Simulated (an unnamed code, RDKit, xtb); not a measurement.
# C5H7F3S: ranking a sample of isomers, part 2 of 2

Which of a sample of isomers of C5H7F3S is the most stable in the gas at 298.15 K, and what are its properties? The sample is small against all isomers, and the most stable one of this formula need not be in it.

xtb, the unnamed code and PySCF; isolated molecules. Earlier steps stand in the parts before.

## Step 9: Energies at the top level

Each finalist gets a single point at CCSD(T)/def2-SVP + MP2/def2-TZVPP - MP2/def2-SVP.

c618a, CCSD(T)/def2-SVP:

input.yaml reads:

```yaml
crystal:
  periodic: [false, false, false]
  atoms:
    - {symbol: C, position_ang: [-0.567082, 2.139371, 0.440088]}
    - {symbol: C, position_ang: [-1.090133, 0.854620, 1.038569]}
    - {symbol: C, position_ang: [-0.387491, 0.468744, 2.337018]}
    - {symbol: C, position_ang: [-0.910758, -0.909864, 2.704955]}
    - {symbol: C, position_ang: [-0.940957, -0.333341, 0.092485]}
    - {symbol: F, position_ang: [-0.747038, 3.169283, 1.273217]}
    - {symbol: F, position_ang: [0.742260, 2.069715, 0.171359]}
    - {symbol: F, position_ang: [-1.192561, 2.433998, -0.703851]}
    - {symbol: S, position_ang: [-1.096527, -1.828571, 1.130514]}
    - {symbol: H, position_ang: [-2.160434, 1.027174, 1.240430]}
    - {symbol: H, position_ang: [0.698676, 0.428507, 2.156360]}
    - {symbol: H, position_ang: [-0.569372, 1.202451, 3.136522]}
    - {symbol: H, position_ang: [-0.221954, -1.456006, 3.364727]}
    - {symbol: H, position_ang: [-1.888843, -0.846991, 3.206561]}
    - {symbol: H, position_ang: [0.046298, -0.318355, -0.394169]}
    - {symbol: H, position_ang: [-1.713369, -0.341547, -0.688508]}
basis:
  gaussian: {orbitals: def2-SVP}
correlation: {method: ccsd_t, frozen_orbitals: {S: 5, C: 1, H: 0, F: 1}}
```

Started as:

```
dft run input.yaml --threads 4 --pin off --max-ram 7830MiB --events-out events.jsonl --progress --plain --runs-dir runs
```

Standard output, shortened:

```text
Warning: RAYON_NUM_THREADS=4 ignored (pool sized by the plan → 4); use --threads N
Functional definition: HF
  name "HF"
[...]
1640 factors; integrals over basis functions are off by at most 1.4e-3 eV
[...]
mean field -24184.79672453 eV, -888.7748865826 hartree, gradient 1.7e-6 eV, S^2 0.000000; 0 other end points of the search recorded, 0 dependent functions left out
13 core orbitals not correlated: weight in the atoms' cores, before any rotation towards them, 1.000 or more for the frozen orbitals, at most 0.000 for the correlated occupied ones
reference -24184.79672453 eV, -888.7748865826 hartree; 27, 27 occupied and 125, 125 virtual orbitals, 1640 factors
second order -37.14292177 eV of doubles, -0.00000000 eV of singles
cycle   1  -37.84722247 eV  change   -7.0e-1 eV  update   1.3e-1
[...]
cycle   9  -38.87385303 eV  change   -2.2e-6 eV  update   1.4e-5
perturbative correction -1.06896711 eV, -0.0392838168 hartree
Total energy: -24224.73954468 eV, -890.2427581487 hartree
```

Wall time 98 s (4 threads of Arm Neoverse V1, shared host); peak memory 2 GiB.

## Step 10: c618a at MP2/def2-TZVPP

input.yaml: that of step 9 with these lines changed.

```diff
@@ -20,3 +20,7 @@
 basis:
-  gaussian: {orbitals: def2-SVP}
-correlation: {method: ccsd_t, frozen_orbitals: {S: 5, C: 1, H: 0, F: 1}}
+  gaussian:
+    orbitals: def2-TZVPP
+total_charge: 0
+correlation:
+  method: mp2
+  frozen_orbitals: {S: 5, C: 1, H: 0, F: 1}
```

Started as:

```
dft run input.yaml --threads 4 --pin off --max-ram 7830MiB --events-out events.jsonl --progress --plain --runs-dir runs
```

Standard output:

```text
Warning: RAYON_NUM_THREADS=4 ignored (pool sized by the plan → 4); use --threads N
[... 2 set-up lines as earlier in the session ...]
  exchange = exact_x
  correlation = 0
2381 factors; integrals over basis functions are off by at most 9.9e-4 eV
mean field evaluation 1: about -24198.4683 eV, gradient 5.0e1 eV
mean field evaluation 2: about -24198.9043 eV, gradient 5.1e1 eV
mean field evaluation 4: about -24204.4567 eV, gradient 5.3e0 eV
mean field evaluation 8: about -24204.5557 eV, gradient 2.9e-1 eV
mean field -24204.55613058 eV, -889.5010313613 hartree, gradient 4.4e-6 eV, S^2 0.000000; 0 other end points of the search recorded, 0 dependent functions left out
13 core orbitals not correlated: weight in the atoms' cores, before any rotation towards them, 1.000 or more for the frozen orbitals, at most 0.000 for the correlated occupied ones
reference -24204.55613058 eV, -889.5010313613 hartree; 27, 27 occupied and 348, 348 virtual orbitals, 2381 factors
second order -47.60766150 eV of doubles, -0.00000000 eV of singles
Total energy: -24252.16379207 eV, -891.2505806517 hartree
```

It took 17 s on 4 threads of Arm Neoverse V1, shared host; peak memory 1.8 GiB.

## Step 11: c131a at CCSD(T)/def2-SVP

input.yaml reads:

```yaml
crystal:
  periodic: [false, false, false]
  atoms:
    - {symbol: C, position_ang: [-1.606810, 1.030223, 0.479990]}
    - {symbol: C, position_ang: [-1.501451, 1.816819, 1.756350]}
    - {symbol: C, position_ang: [-0.279839, 1.838322, 2.602611]}
    - {symbol: C, position_ang: [0.969403, 1.076591, 2.241363]}
    - {symbol: C, position_ang: [0.968592, -0.329608, 2.787899]}
    - {symbol: F, position_ang: [-0.060440, -1.048043, 2.320489]}
    - {symbol: F, position_ang: [2.089217, -0.974643, 2.457641]}
    - {symbol: F, position_ang: [0.877659, -0.337817, 4.123060]}
    - {symbol: S, position_ang: [-0.604702, 3.404293, 1.749418]}
    - {symbol: H, position_ang: [-0.674816, 1.064763, -0.100096]}
    - {symbol: H, position_ang: [-1.845523, -0.022122, 0.700310]}
    - {symbol: H, position_ang: [-2.406454, 1.440043, -0.153580]}
    - {symbol: H, position_ang: [-2.439220, 1.871325, 2.322547]}
    - {symbol: H, position_ang: [-0.455955, 1.886325, 3.683838]}
    - {symbol: H, position_ang: [1.853833, 1.581144, 2.657205]}
    - {symbol: H, position_ang: [1.107856, 1.021512, 1.153609]}
basis:
  gaussian: {orbitals: def2-SVP}
correlation: {method: ccsd_t, frozen_orbitals: {S: 5, C: 1, H: 0, F: 1}}
```

Started as:

```
dft run input.yaml --threads 4 --pin off --max-ram 7830MiB --events-out events.jsonl --progress --plain --runs-dir runs
```

Standard output, shortened:

```text
Warning: RAYON_NUM_THREADS=4 ignored (pool sized by the plan → 4); use --threads N
[... 2 set-up lines as earlier in the session ...]
[...]
1642 factors; integrals over basis functions are off by at most 1.5e-3 eV
[...]
mean field -24184.24761705 eV, -888.7547072549 hartree, gradient 1.9e-6 eV, S^2 0.000000; 0 other end points of the search recorded, 0 dependent functions left out
13 core orbitals not correlated: weight in the atoms' cores, before any rotation towards them, 1.000 or more for the frozen orbitals, at most 0.000 for the correlated occupied ones
reference -24184.24761705 eV, -888.7547072549 hartree; 27, 27 occupied and 125, 125 virtual orbitals, 1642 factors
second order -37.19750930 eV of doubles, -0.00000000 eV of singles
cycle   1  -37.82320608 eV  change   -6.3e-1 eV  update   1.3e-1
[...]
cycle   9  -38.87000158 eV  change   -4.8e-6 eV  update   1.5e-5
perturbative correction -1.08489403 eV, -0.0398691203 hartree
Total energy: -24224.20251266 eV, -890.2230225861 hartree
```

Wall time 98 s (4 threads of Arm Neoverse V1, shared host); peak memory 2 GiB.

## Step 12: The ranking

Energies in kcal/mol from c618a; G adds the thermal terms to the CCSD(T)/def2-SVP + MP2/def2-TZVPP - MP2/def2-SVP energy. The columns left of the relaxed level are at the tight-binding geometries.

| label | SMILES | spin | GFN2-xTB | HF/STO-3G | r2SCAN-D4/def2-SVP | PBE0-D3(BJ)/def2-SVP | HF/def2-SVP | MP2/def2-SVP | CCSD(T)/def2-SVP + MP2/def2-TZVPP - MP2/def2-SVP | G | share at equilibrium | T1 |
| --- | --- | --- | --- | --- | --- | --- | --- | --- | --- | --- | --- | --- |
| c618a | FC(F)(F)[C@@H]1CCSC1 | singlet | 0.0 | 0.0 | 0.0 | 0.0 | 0.0 | 0.0 | 0.0 | 0.0 | 100.0 % | 0.010 |
| c131a | C[C@@H]1S[C@@H]1CC(F)(F)F | singlet | 13.2 | 34.8 | 11.6 | 12.4 | 12.7 | 11.4 | 12.6 | 11.1 | < 0.1 % | 0.010 |
| c999a | C[C@@H]1C[C@@H](C(F)(F)F)S1 | singlet | 12.6 | 18.9 | 14.5 | 14.2 | 14.7 | 14.2 | 14.2 | 13.2 | < 0.1 % | 0.010 |

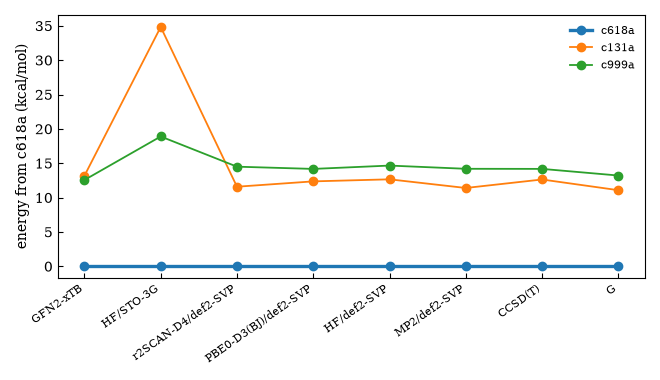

The finalists at each level, measured from c618a.

Lowest found: c618a, `FC(F)(F)[C@@H]1CCSC1`, a singlet. Bond lengths: C1–C2 1.511 Å, C2–C3 1.526 Å, C3–C4 1.520 Å, C2–C5 1.526 Å, C1–F6 1.337 Å, C1–F7 1.338 Å, C1–F8 1.337 Å, C4–S9 1.832 Å, C5–S9 1.827 Å, C2–H10 1.103 Å, C3–H11 1.102 Å, C3–H12 1.100 Å, C4–H13 1.099 Å, C4–H14 1.101 Å, C5–H15 1.101 Å, C5–H16 1.098 Å. Some angles: C1–C2–C3 113.1°, C1–C2–C5 112.5°, C3–C2–C5 106.6°, C2–C1–F6 111.2°, C2–C1–F7 112.0°, C2–C1–F8 111.4°, F6–C1–F7 107.3°, F6–C1–F8 107.5°, F7–C1–F8 107.3°, C2–C3–C4 106.1°.

```xyz
16

C    -0.5671    2.1394    0.4401
C    -1.0901    0.8546    1.0386
C    -0.3875    0.4687    2.3370
C    -0.9108   -0.9099    2.7050
C    -0.9410   -0.3333    0.0925
F    -0.7470    3.1693    1.2732
F     0.7423    2.0697    0.1714
F    -1.1926    2.4340   -0.7039
S    -1.0965   -1.8286    1.1305
H    -2.1604    1.0272    1.2404
H     0.6987    0.4285    2.1564
H    -0.5694    1.2025    3.1365
H    -0.2220   -1.4560    3.3647
H    -1.8888   -0.8470    3.2066
H     0.0463   -0.3184   -0.3942
H    -1.7134   -0.3415   -0.6885
```

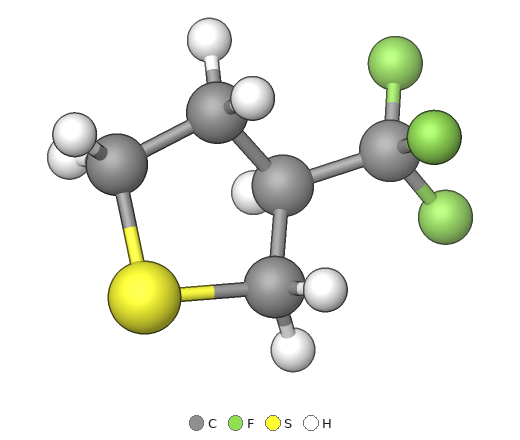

The lowest structure found, seen from a chosen angle (carbon grey, fluorine green, sulfur yellow, hydrogen white).

## Step 13: Outcome

The summary covers parts 1 to 2.

```
                                 quantity                                                                     value
                   lowest structure found                                             FC(F)(F)[C@@H]1CCSC1, singlet
                            next finalist             C[C@@H]1S[C@@H]1CC(F)(F)F, singlet, 11.1 kcal/mol higher in G
share at equilibrium, among the finalists                                                                   100.0 %
                                   funnel  38 starts, 38 minima at GFN2-xTB, 16 screening runs, 4 relaxed, 3 ranked
```

In words: The lowest structure found is `FC(F)(F)[C@@H]1CCSC1`. The margin of 11.1 kcal/mol over the next finalist is beyond the usual error of the last level; it says nothing of structures that weren't ranked. GFN2-xTB, HF/STO-3G, r2SCAN-D4/def2-SVP, PBE0-D3(BJ)/def2-SVP, HF/def2-SVP and MP2/def2-SVP already put its bonding pattern lowest among the structures in one piece. 4 minima inside the window were never screened. The search is not exhaustive (a finite list of starts, one conformer a finalist), so a lower isomer can't be ruled out. Only 14 drawn patterns were tried, so whole families of isomers are missing, and the result ranks this sample alone. The lowest isomer need not be the one that is made and kept in a bottle, which depends on barriers.
